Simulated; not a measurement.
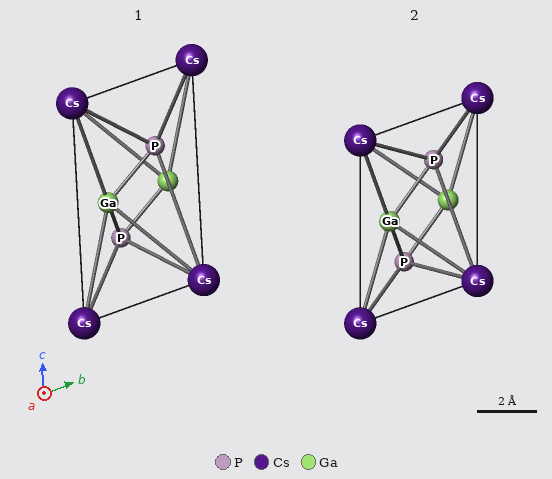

Two geometries of a crystal of CsGa₂P₂ (a generated structure, set up in I4/mmm), drawn at one scale. One is the start of a relaxation, the other its converged end. Style: ball-and-stick. Shown: the cell of the calculation, along the a axis.

Computed with an electronic-structure code, DFT, PAW plane waves, PBE. Set-up: plane-wave cutoff 420 eV; k-point mesh 7 × 7 × 7; occupations fermi dirac; smearing width 0.1 eV; no spin polarisation; cell and atoms relaxed; force threshold 0.03 eV/Å; at most 40 steps.

Q: Which of the two is the end point?

A: Structure 1 is the relaxed one. The start is a swapped structure. The largest moves relative to the cell, 0.52 Å, are those of P atoms. Ga and Cs stay in place. The drawn cell changes as follows: a = b 4.244 → 4.329 Å (+2.0 %), c 6.582 → 7.810 Å (+18.7 %), α 71.2° → 73.9°, β 71.2° → 73.9°; the volume changes by +27.6 %. Among the contacts that change: P–P 2.929 → 4.636 Å, Cs–Ga 3.617 → 4.194 Å, Cs–P 3.339 → 3.840 Å, Cs–P 4.394 → 4.867 Å. The space group stays I4/mmm (No. 139). After 9 accepted moves (11 points after the start) the energy has fallen by 267 meV per atom. The largest force component goes from 1.9 to 0.00033 eV/Å. The pressure goes from 6.38 to −0.01 GPa. At 2 points the geometry stayed and the basis and grid were re-selected for the new cell (energy shift of 7.6 meV per atom at most each time).

Timing: the run behind this (5 atoms in its input) took 44 s on 2 threads of Intel Xeon 6975P-C (Granite Rapids), with a peak memory of 0.58 GiB. The command was `dft run input.yaml --threads 2 --pin off --max-ram 2560MiB --backend cpu --events-out ev --progress --plain --runs-dir out`. The host was shared, so the time is rough. The program was a development build.
